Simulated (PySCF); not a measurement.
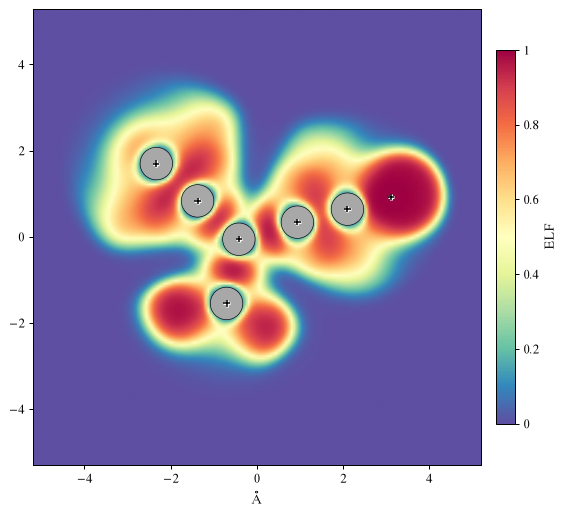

The electron localisation function on a plane through atoms (crosses mark nuclei in the plane; grey discs cover the cores).

All numbers below come from PBE0/pcSseg-1, SCF density, gas phase, non-relativistic (PySCF).

Candidates:
A. C$_{2}$F$_{4}$ (SMILES FC(F)=C(F)F)
B. C$_{8}$H$_{8}$O (SMILES C#CC(=C=C)CC(C)=O)

Question: Which candidate gave the map?

Answer: Candidate B: C$_{8}$H$_{8}$O on the plane of atoms C4, C3 and C6, which holds C and H. C–C (1.20 Å): the ELF peaks at about 0.85 between the atoms: a short, multiple covalent bond. C–H (1.05 Å): the ELF climbs to about 1 towards the hydrogen, as it does in any bond to H: an ordinary covalent bond to hydrogen.

Of two timed runs behind this (PBE0/pcSseg-1 NMR shielding; inputs of 6 to 17 atoms), the shorter needed 3.2 s of wall time and the longer 20 s, on one thread of AMD EPYC 9R45. The hosts were shared, so the times are rough.
